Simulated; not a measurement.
**Scatterers in a linear Os chain**

Aim: how strongly do single defects scatter electrons in this chain?

Method: DFT PBE, plane waves, PAW; relaxation of a chain's period, in the first sound run; inputs show where later runs differ.

### 1. Set-up

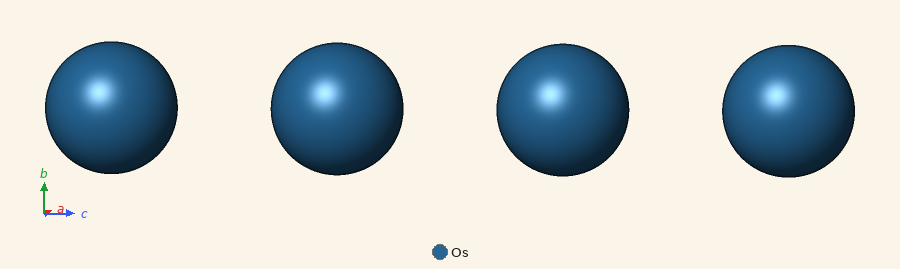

Start, viewed from the side, with the c axis across the page; osmium blue. 1×1×3 cells are drawn. Some periodic images of atoms are drawn too.

The cell holds 1 atom: 1 Os. Its edges and angles: a = 7.500 Å, b = 7.500 Å, c = 2.678 Å, α = 90.0°, β = 90.0°, γ = 90.0°. Vacuum lies along a and b. The structure's axis is c.

### 2. Relaxing the period

Band widths follow the bond lengths, so the chain is relaxed first. The atoms and the third cell vector are free; the box across stays fixed as vacuum. Moments are seeded so that a magnetic state can form if it lies lower. A Fermi-Dirac smearing is set since the result may be a metal. The pressure printed is a third of the stress's trace over the whole box, vacuum included; only the stress along the axis is relaxed.

File input.yaml:

```yaml
crystal:
  lattice:
    - [7.5, 0.0, 0.0]
    - [0.0, 7.5, 0.0]
    - [0.0, 0.0, 2.6784]
  atoms:
    - { symbol: Os, position: [0.5, 0.5, 0.0], spin: 1.5 }
magnetization:
  spin_polarized: true
kpoints:
  mp_grid: { grid: [1, 1, 30] }
scf:
  occupations: { method: fermi_dirac, width: 0.05 }
hamiltonian:
  xc: pbe
relax:
  cell: { fix: [a, b, alpha, beta, gamma] }
  max_steps: 60
```

Command:

```console
$ dft run input.yaml --threads 4 --pin off --max-ram 8192MiB --backend cpu --events-out ev --progress --plain --runs-dir out
```

Numbers of over 12 decimals in the logs are rounded to 6 here.

The program printed:

```text
Engine: dft, x86_64-unknown-linux-gnu
Pseudopotentials: kind: paw
Pseudopotential: Os, paw, valence charge 16, recommended cutoff 420 eV (normal), Os.paw
Functional definition: PBE
  parameter kappa = 0.804
  parameter beta = 0.066725
  exchange = pbe_x(kappa = kappa, mu = beta*pi^2/3)
  correlation = pbe_c(beta = beta)
Crystal: 1 atoms, lattice volume = 150.660 Å³
Basis set: ecut = 420 eV, 3009 PW (Γ), exchange–correlation on 108×108×36 points (8 copies of the dense FFT grid, shifted against one another)
Bands: 13, of which v1, the nominal top of the filled ones, is band 8 counted from 1 (7 counted from 0)
Symmetry: 16 space group operations
Space group: P4/mmm (ITA 123), of the structure as read, at distance tolerance 5.3e-5 Å
Magnetic group: BNS 123.339 (UNI 999), of the structure as read, at distance tolerance 5.3e-5 Å
k-points: 16 of 30
Non-local potential: Os, projectors of the file, l = 0: 3, l = 1: 2, l = 2: 2, l = 3: 1
PAW form: soft (Blöchl's): semilocal exchange-correlation on the pseudo side does not see the compensation charge
PAW one-centre angular grid: Os, 590 points (default); XC on 64 Gauss nodes
Initial density: superposition of atomic densities (neutral atoms: chi_scale 0, normalization atom)
Starting moments: Σ|m| = 1.5 μB on 1 of 1 site
Initial wavefunctions: pseudopotential atomic-orbital guess
Functional: x = pbe(κ = 0.804, μ = 0.219515), c = pbe(β = 0.066725)
iter 1 solved again at ethr=9.52e-4 eV; its pass at ethr=3.10e-3 eV (dr2=1.52e-1 eV) is discarded
SCF iter   1: F=—  HF=-11378.372534 eV  |F-HF|=—  |Δ(HF+E_count)|=         —  Δρ=1.26e-2 (↑1.26e-2 ↓1.26e-2)  dr2=1.55e-1  dr2_m=1.95e-1  M=1.804 μB ∫|m|=1.805 μB  β_m=0.30  ethr=9.52e-4  ⟨swp⟩=1.0  Hψ=2948  notcnv=0
Mixer restart at iter 1: flushing history
preconditioner: auto → LDOS  [metal: Δε(μ)=0.020 eV  Ē_g=5.087 eV  σ=0.050 eV  W_gap=0.10  n_scr=20 (ndim 8)  ℏωp=8.6 eV  f_vac=0.656  D(μ)=3.67/eV (n_scr^D=20)]
spin=Collinear: LDOS preconditioning applied to the charge; magnetization (m = ρ↑ − ρ↓) channel mixes plain (no charge-response kernel on spin).
SCF iter   2: F=—  HF=-11378.656697 eV  |F-HF|=—  |Δ(HF+E_count)|=         —  Δρ=1.73e-2 (↑1.28e-2 ↓1.73e-2)  dr2=9.83e-2  dr2_m=2.98e-1  M=2.476 μB ∫|m|=2.478 μB  β_m=1.00  ethr=9.52e-4  ⟨swp⟩=2.1  Hψ=532  notcnv=0
Mixer restart at iter 2: flushing history
SCF iter   3: F=—  HF=-11378.719938 eV  |F-HF|=—  |Δ(HF+E_count)|=   6.32e-2  Δρ=2.18e-3 (↑2.05e-3 ↓2.18e-3)  dr2=1.80e-2  dr2_m=2.17e-3  M=2.495 μB ∫|m|=2.499 μB  β_m=0.30  ethr=3.13e-4  ⟨swp⟩=3.1  Hψ=1038  notcnv=0
SCF iter   4: F=—  HF=-11378.724158 eV  |F-HF|=—  |Δ(HF+E_count)|=   4.22e-3  Δρ=1.74e-3 (↑1.31e-3 ↓1.74e-3)  dr2=8.83e-3  dr2_m=1.32e-3  M=2.525 μB ∫|m|=2.529 μB  β_m=0.55  ethr=1.13e-4  ⟨swp⟩=2.0  Hψ=593  notcnv=0
SCF iter   5: F=—  HF=-11378.732137 eV  |F-HF|=—  |Δ(HF+E_count)|=   7.98e-3  Δρ=1.40e-3 (↑7.99e-4 ↓1.40e-3)  dr2=1.94e-3  dr2_m=1.08e-3  M=2.591 μB ∫|m|=2.594 μB  β_m=0.74  ethr=5.52e-5  ⟨swp⟩=2.2  Hψ=697  notcnv=0  defer=2
SCF iter   6: F=—  HF=-11378.735812 eV  |F-HF|=—  |Δ(HF+E_count)|=   3.67e-3  Δρ=8.50e-4 (↑2.37e-4 ↓8.50e-4)  dr2=2.96e-4  dr2_m=3.33e-4  M=2.639 μB ∫|m|=2.643 μB  β_m=0.89  ethr=1.21e-5  ⟨swp⟩=2.0  Hψ=800  notcnv=0  defer=3
SCF iter   7: F=—  HF=-11378.736778 eV  |F-HF|=—  |Δ(HF+E_count)|=   9.66e-4  Δρ=4.87e-4 (↑8.41e-5 ↓4.87e-4)  dr2=1.20e-4  dr2_m=9.66e-5  M=2.644 μB ∫|m|=2.648 μB  β_m=0.94  ethr=1.85e-6  ⟨swp⟩=2.0  Hψ=813  notcnv=0  defer=3
SCF iter   8: F=—  HF=-11378.737088 eV  |F-HF|=—  |Δ(HF+E_count)|=   3.10e-4  Δρ=1.22e-4 (↑1.22e-4 ↓1.21e-4)  dr2=3.58e-5  dr2_m=1.07e-5  M=2.641 μB ∫|m|=2.645 μB  β_m=0.95  ethr=7.51e-7  ⟨swp⟩=2.0  Hψ=752  notcnv=0  defer=3
SCF iter   9: F=—  HF=-11378.737081 eV  |F-HF|=—  |Δ(HF+E_count)|=   6.82e-6  Δρ=5.22e-5 (↑3.02e-5 ↓5.22e-5)  dr2=3.26e-6  dr2_m=1.49e-6  M=2.640 μB ∫|m|=2.644 μB  β_m=0.97  ethr=2.24e-7  ⟨swp⟩=2.0  Hψ=695  notcnv=0  defer=3
SCF iter  10: F=—  HF=-11378.737080 eV  |F-HF|=—  |Δ(HF+E_count)|=   4.04e-7  Δρ=4.33e-5 (↑1.20e-5 ↓4.33e-5)  dr2=8.16e-7  dr2_m=7.61e-7  M=2.640 μB ∫|m|=2.644 μB  β_m=0.99  ethr=2.04e-8  ⟨swp⟩=2.1  Hψ=682  notcnv=0  defer=3
SCF iter  11: F=—  HF=-11378.737082 eV  |F-HF|=—  |Δ(HF+E_count)|=   1.38e-6  Δρ=1.13e-5 (↑2.28e-6 ↓1.13e-5)  dr2=5.40e-8  dr2_m=4.32e-8  M=2.640 μB ∫|m|=2.644 μB  β_m=0.87  ethr=5.10e-9  ⟨swp⟩=2.0  Hψ=700  notcnv=0  defer=3
SCF iter  12: F=—  HF=-11378.737082 eV  |F-HF|=—  |Δ(HF+E_count)|=   1.53e-8  Δρ=7.26e-6 (↑8.15e-7 ↓7.26e-6)  dr2=2.12e-8  dr2_m=1.83e-8  M=2.640 μB ∫|m|=2.644 μB  β_m=0.93  ethr=3.38e-10  ⟨swp⟩=2.0  Hψ=1358  notcnv=0
SCF iter  13: F=-11378.737082 eV  HF=-11378.737082 eV  |F-HF|=8.75e-10  |Δ(HF+E_count)|=   5.60e-8  Δρ=1.37e-6 (↑7.71e-8 ↓1.37e-6)  dr2=7.76e-10  dr2_m=6.31e-10  M=2.640 μB ∫|m|=2.644 μB  ethr=1.33e-10  ⟨swp⟩=3.7  Hψ=1089  notcnv=0
SCF 1 converged in 13 iterations: F = -11378.737082 eV  dr2 = 7.76e-10
  greatest PAW one-centre occupation: 1.000 electrons in one spin orbital (limit 2), on the Os atom at site 0 (counted from 0), in its partial waves of l = 0
relax step   1: F+E_penalty+E_count = -11378.73708192 eV  Δ(F+E_penalty+E_count) = +0.000e0 eV  max|allowed force component| = 0.000e0 eV/Å  Δτ_max = 0.0000 Å  P = -2.752 GPa  Ω = 150.660 Å³  fix = [a, b, alpha, beta, gamma]  reactions: a -0.156, b -0.156 GPa  (13 SCF iters, dr2 threshold 1.00e-7 eV, accepted)
Crystal: 1 atoms, lattice volume = 143.315 Å³
Basis set: ecut = 420 eV, 2817 PW (Γ), exchange–correlation on 108×108×36 points (8 copies of the dense FFT grid, shifted against one another)
Initial density: handed on by an earlier stage of this run
Starting moments: Σ|m| = 1.5 μB on 1 of 1 site; this step starts from the density that it was given
Initial wavefunctions: those handed on with the density
iter 1 solved again at ethr=3.37e-5 eV; its pass at ethr=3.10e-3 eV (dr2=5.39e-3 eV) is discarded
SCF iter   1: F=—  HF=-11379.103122 eV  |F-HF|=—  |Δ(HF+E_count)|=         —  Δρ=4.92e-3 (↑4.92e-3 ↓3.79e-3)  dr2=5.44e-3  dr2_m=2.20e-2  M=2.328 μB ∫|m|=2.332 μB  β_m=0.30  ethr=3.37e-5  ⟨swp⟩=1.2  Hψ=3027  notcnv=0
preconditioner: auto → LDOS  [metal: Δε(μ)=0.011 eV  Ē_g=5.666 eV  σ=0.050 eV  W_gap=0.05  n_scr=20 (ndim 8)  ℏωp=8.8 eV  f_vac=0.670  D(μ)=2.27/eV (n_scr^D=12)]
spin=Collinear: LDOS preconditioning applied to the charge; magnetization (m = ρ↑ − ρ↓) channel mixes plain (no charge-response kernel on spin).
[...]
relax step   4: F+E_penalty+E_count = -11379.57638001 eV  Δ(F+E_penalty+E_count) = -1.764e-1 eV  max|allowed force component| = 0.000e0 eV/Å  Δτ_max = 0.0000 Å  P = -0.511 GPa  Ω = 128.626 Å³  energy of the carried Pulay correction = +7.494e-4 eV  fix = [a, b, alpha, beta, gamma]  reactions: a -0.150, b -0.150 GPa  (9 SCF iters, dr2 threshold 1.00e-7 eV, accepted)
[...]
relax step   5: F+E_penalty+E_count = -11379.59964556 eV  Δ(F+E_penalty+E_count) = -2.327e-2 eV  max|allowed force component| = 0.000e0 eV/Å  Δτ_max = 0.0000 Å  P = -0.353 GPa  Ω = 126.726 Å³  energy of the carried Pulay correction = +8.208e-4 eV  fix = [a, b, alpha, beta, gamma]  reactions: a -0.145, b -0.145 GPa  (16 SCF iters, dr2 threshold 1.00e-7 eV, accepted)
[...]
relax step   6: F+E_penalty+E_count = -11379.56734248 eV  Δ(F+E_penalty+E_count) = +3.230e-2 eV  max|allowed force component| = 0.000e0 eV/Å  Δτ_max = 0.0000 Å  P = +1.334 GPa  Ω = 123.556 Å³  energy of the carried Pulay correction = +9.425e-4 eV  fix = [a, b, alpha, beta, gamma]  (9 SCF iters, dr2 threshold 1.00e-7 eV, rejected (line search))
[...]
relax step   7: F+E_penalty+E_count = -11379.60096735 eV  Δ(F+E_penalty+E_count) = -1.322e-3 eV  max|allowed force component| = 0.000e0 eV/Å  Δτ_max = 0.0000 Å  P = -0.127 GPa  Ω = 126.244 Å³  energy of the carried Pulay correction = +8.391e-4 eV  fix = [a, b, alpha, beta, gamma]  reactions: a -0.145, b -0.145 GPa  (12 SCF iters, accepted)
[...]
relax step   8: F+E_penalty+E_count = -11379.60098779 eV  Δ(F+E_penalty+E_count) = -2.044e-5 eV  max|allowed force component| = 0.000e0 eV/Å  Δτ_max = 0.0000 Å  P = -0.096 GPa  Ω = 126.179 Å³  energy of the carried Pulay correction = +8.415e-4 eV  fix = [a, b, alpha, beta, gamma]  reactions: a -0.145, b -0.145 GPa  (7 SCF iters, dr2 threshold 2.08e-8 eV, accepted)
Basis set: ecut = 420 eV, 2463 PW (Γ), exchange–correlation on 108×108×30 points (8 copies of the dense FFT grid, shifted against one another)
Initial wavefunctions: pseudopotential atomic-orbital guess (no wavefunctions were taken with the density)
iter 1 solved again at ethr=8.25e-8 eV; its pass at ethr=3.10e-3 eV (dr2=1.32e-5 eV) is discarded
SCF iter   1: F=—  HF=-11379.599815 eV  |F-HF|=—  |Δ(HF+E_count)|=         —  Δρ=9.45e-5 (↑9.45e-5 ↓9.45e-5)  dr2=7.45e-6  dr2_m=1.13e-12  M=0.000 μB ∫|m|=0.000 μB  β_m=0.65  ethr=8.25e-8  ⟨swp⟩=3.8  Hψ=3688  notcnv=0
preconditioner: auto → Resta (q_TF=auto, 1.934 Å⁻¹)  ε∞=2.9  [insulator: Δε(μ)=0.148 eV  Ē_g=6.764 eV  σ=0.050 eV  W_gap=0.63  n_scr=20 (ndim 8)  ℏωp=9.3 eV  f_vac=0.674  D(μ)=2.40/eV (n_scr^D=12)  ε∞_Penn≈2.9  vacuum switching on, ρ_ref=3.3e-3 e/Å³]
spin=Collinear: Resta preconditioning applied to the charge; magnetization (m = ρ↑ − ρ↓) channel mixes plain (no charge-response kernel on spin).
SCF iter   2: F=—  HF=-11379.599820 eV  |F-HF|=—  |Δ(HF+E_count)|=   5.15e-6  Δρ=3.44e-5 (↑3.44e-5 ↓3.43e-5)  dr2=1.04e-6  dr2_m=2.01e-12  M=0.000 μB ∫|m|=0.000 μB  β_m=0.54  ethr=4.66e-8  ⟨swp⟩=2.7  Hψ=682  notcnv=0
SCF iter   3: F=—  HF=-11379.599822 eV  |F-HF|=—  |Δ(HF+E_count)|=   1.92e-6  Δρ=1.60e-5 (↑1.60e-5 ↓1.60e-5)  dr2=2.43e-7  dr2_m=1.79e-12  M=0.000 μB ∫|m|=0.000 μB  β_m=0.77  ethr=6.52e-9  ⟨swp⟩=2.3  Hψ=524  notcnv=0
SCF iter   4: F=—  HF=-11379.599823 eV  |F-HF|=—  |Δ(HF+E_count)|=   1.06e-6  Δρ=1.80e-6 (↑1.80e-6 ↓1.76e-6)  dr2=2.49e-8  dr2_m=5.79e-13  M=0.000 μB ∫|m|=0.000 μB  β_m=0.89  ethr=1.52e-9  ⟨swp⟩=2.0  Hψ=546  notcnv=0
SCF iter   5: F=—  HF=-11379.599823 eV  |F-HF|=—  |Δ(HF+E_count)|=   7.09e-8  Δρ=1.94e-7 (↑1.94e-7 ↓1.93e-7)  dr2=1.91e-10  dr2_m=1.63e-13  M=0.000 μB ∫|m|=0.000 μB  β_m=0.94  ethr=1.56e-10  ⟨swp⟩=2.9  Hψ=707  notcnv=0
SCF iter   6: F=—  HF=-11379.599823 eV  |F-HF|=—  |Δ(HF+E_count)|=   9.48e-9  Δρ=9.38e-8 (↑7.92e-8 ↓9.38e-8)  dr2=4.04e-11  dr2_m=1.15e-13  M=0.000 μB ∫|m|=0.000 μB  β_m=0.97  ethr=1.20e-12  ⟨swp⟩=2.1  Hψ=544  notcnv=0
SCF iter   7: F=—  HF=-11379.599823 eV  |F-HF|=—  |Δ(HF+E_count)|=  1.35e-10  Δρ=1.47e-8 (↑8.16e-9 ↓1.47e-8)  dr2=6.11e-13  dr2_m=4.06e-14  M=0.000 μB ∫|m|=0.000 μB  β_m=0.99  ethr=1.00e-12  ⟨swp⟩=2.3  Hψ=531  notcnv=0
SCF iter   8: F=-11379.599823 eV  HF=-11379.599823 eV  |F-HF|=7.28e-12  |Δ(HF+E_count)|=  3.64e-12  Δρ=3.21e-9 (↑3.21e-9 ↓1.47e-9)  dr2=8.92e-15  dr2_m=3.59e-15  M=0.000 μB ∫|m|=0.000 μB  ethr=1.00e-12  ⟨swp⟩=3.7  Hψ=1410  notcnv=0
the starting moments were not kept: the SCF closed with an absolute magnetisation of 5.0e-7 μB, where they sum to 1.5 μB in size (1 site). That is at most 0.1 of that sum. Measured as dr2_m measures the in/out step, that magnetisation stands 8.0e-14 eV from none, at or under the dr2_threshold of 1.0e-11 eV: it is no larger than a step whose dr2_m would equal this threshold.
SCF 9 converged in 8 iterations: F = -11379.599823 eV  dr2 = 8.92e-15
relax step   9: F+E_penalty+E_count = -11379.59982341 eV  Δ(F+E_penalty+E_count) = +1.164e-3 eV  max|allowed force component| = 0.000e0 eV/Å  Δτ_max = 0.0000 Å  P = -0.096 GPa  Ω = 126.179 Å³  fix = [a, b, alpha, beta, gamma]  reactions: a -0.144, b -0.144 GPa  stress off target by 1.25e-3 GPa on what of the cell is left free  SCF on the basis re-selected at this cell (its energy is not comparable with the rows above)  (8 SCF iters)
basis re-selected at this cell: Δ(F+E_penalty+E_count) = +1.164e-3 eV, ΔP = -0.001 GPa vs the last step (what re-selecting the basis moved, of the pressure what is left beyond the Pulay correction that the steps carried, after the strain that the cell walked since its last selection, with what the two solves' SCF thresholds leave and, on support functions, any second-order correction that the steps lacked; it is no measure of the basis error at this ecutwfc). The dense FFT grid was sized anew with the basis: this SCF ran on 54×54×15 points, the steps before it on 54×54×18, so part of this shift can come from that change (see relax.cell in the input reference). [rest of the remark cut]
SCF converged after 8 iterations
Magnetization: 0.0000 μB (8.0000 up, 8.0000 down)
Absolute magnetization: 0.0000 μB (∫|ρ↑−ρ↓|, with the PAW one-centre terms)
Spin contamination: 0.0000 ħ² per cell (⟨S²⟩ above its minimum at these occupations)
Per-site moments (μB) at R_I (Å): [(3.2139708096667355e-7, 0.925311)]
Free energy (F): -11379.599823 eV
Harris-Foulkes:  -11379.599823 eV  (|F-HF|=7.28e-12)
Internal energy: -11379.579400 eV  (E = F + TS)
E sigma→0 (E₀):  -11379.589612 eV
Entropy (-TS):   -0.020424 eV (-20.424 meV/atom)
Fermi energy:    -1.917093 eV
--- Per-component energies (eV) ---
  E_band       = -489.645845
  E_kinetic    = 561.054697
  E_local      = -4048.185796  (includes V_loc(G=0)·N_el)
  E_nonlocal   = 0.079251
  E_hartree    = 1742.766518
  E_xc         = -262.296664
  E_vxc        = -277.835237  (∫ρ·V_xc dr)
  E_paw        = -9012.357903  (= ΣΔE_a)
  E_vpaw       = -210.291730  (= ΣTr[D̂ρ^β])
  E_aug_tail   = -0.000070  (compensation charges beyond the density's cutoff)
  E_ewald      = -360.639432
  E_smearing   = -0.020424  (= −TS)
  E_closure    = 0.000000  (closes the sum)
  Σ components = -11379.599823   (vs F -11379.599823, Δ=0.00e0)
--- Forces (eV/Å), atoms counted from 1 ---
  atom   1  Os    -0.00000000    -0.00000000    -0.00000000
  max |Σ_I F_I| component: 7.57e-29 eV/Å
--- Stress (GPa, compression-positive) ---
       -0.143900       0.000000       0.000000
        0.000000      -0.143900       0.000000
        0.000000      -0.000000      -0.001249
  P = ⅓ Tr σ = -0.0963 GPa (-0.963 kbar)
--- Relaxed structure (8 steps of the walk, 7 accepted, 1 SCFs on fresh bases) ---
  F+E_penalty+E_count = -11379.59982341 eV   max|allowed force component| = 0.000e0 eV/Å   (the final SCF, on the basis selected at the relaxed cell)
  cell:  # Å, volume = 126.1787 Å³
    - [7.5, 0.0, 0.0]
    - [0.0, 7.5, 0.0]
    - [0.0, 0.0, 2.243177]
  atoms:
    - { symbol: Os, position: [0.5, 0.5, 0.0] }
```

The job ended after 8.1 s (4 threads of Intel Xeon Platinum 8488C (Sapphire Rapids), shared host; peak memory 0.46 GiB; 28 s of CPU time).

Relaxation path:

```tsv
step	energy less that of the first step (eV)	largest force component (eV/Å)	pressure (GPa)	volume (Å³)
1	0.0000	0.0000	-2.75	150.66
2	-0.3618	0.0000	-2.48	143.32
3	-0.6629	0.0000	-2.10	135.97
4	-0.8393	0.0000	-0.51	128.63
5	-0.8626	0.0000	-0.35	126.73
6	-0.8303	0.0000	1.33	123.56
7	-0.8639	0.0000	-0.13	126.24
8	-0.8639	0.0000	-0.10	126.18
9*	-0.8627	0.0000	-0.10	126.18
```

Relaxation steps marked * repeat the geometry before them on a plane-wave basis chosen anew for their cell, so energy and pressure can jump there. Relaxation step 6 was tried and not accepted.

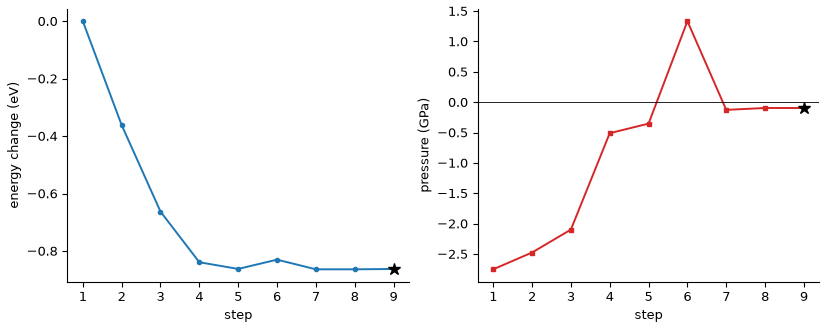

Energy and pressure along the relaxation. Stars mark steps on a basis chosen anew.

```tsv
cell as run	before	after	change
c (Å)	2.678	2.243	-16.2 %
```

The relaxed structure:

```xyz
1
Lattice="7.5000 0.0000 0.0000 0.0000 7.5000 0.0000 0.0000 0.0000 2.2432" Properties=species:S:1:pos:R:3
Os    3.7500    3.7500    0.0000
```

This step gave:

| Property | Result |
| --- | --- |
| energy at zero smearing | -11379.5896 eV |
| cell length along the wire | 2.243 Å |

The cell's length comes to 2.243 Å with no moment. That is -16 % against the start, more than a small adjustment.

The cell shrank by 16.2 % in its periodic edges.

(Part 1 of 4 ends here.)

[Logs are printed without paths, hosts, clocks, repeated set-up lines and the standing remarks that a program may print on its own settings, such as how far it seeks lower states.]

[Hosts, paths, dates, database ids (printed as entryN), source tags and the programs' standing remarks are cut or masked in the printed files.]
